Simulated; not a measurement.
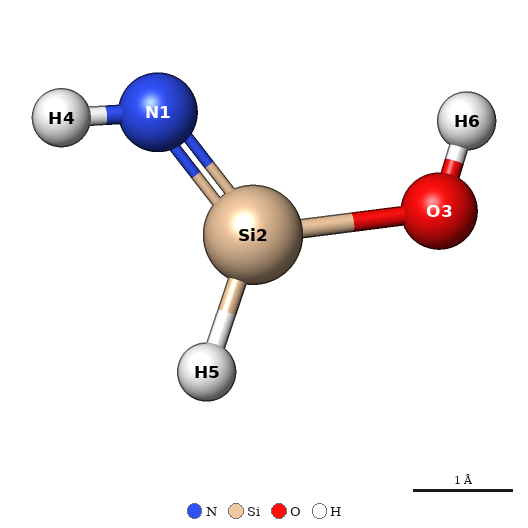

Simulated data, not a measurement (program: the program).

The view is orthographic, and the bar gives the scale. Geometry: moved along internal coordinates away from the minimum.

Give an XYZ file in the frame of the picture: x to the right, y up, z towards the viewer, origin at the mean of the atomic positions.

```xyz
6
H3NOSi
N   -1.08   0.84   0.21
Si  -0.11  -0.41   0.05
O    1.77  -0.17  -0.42
H   -2.05   0.78   0.45
H   -0.58  -1.79   0.24
H    2.05   0.75  -0.53
```

The PBE-D4/def2-TZVPP run behind this (6 atoms in its input) took 1.7 s of wall time on 2 threads (processor not recorded). The program was a development build.
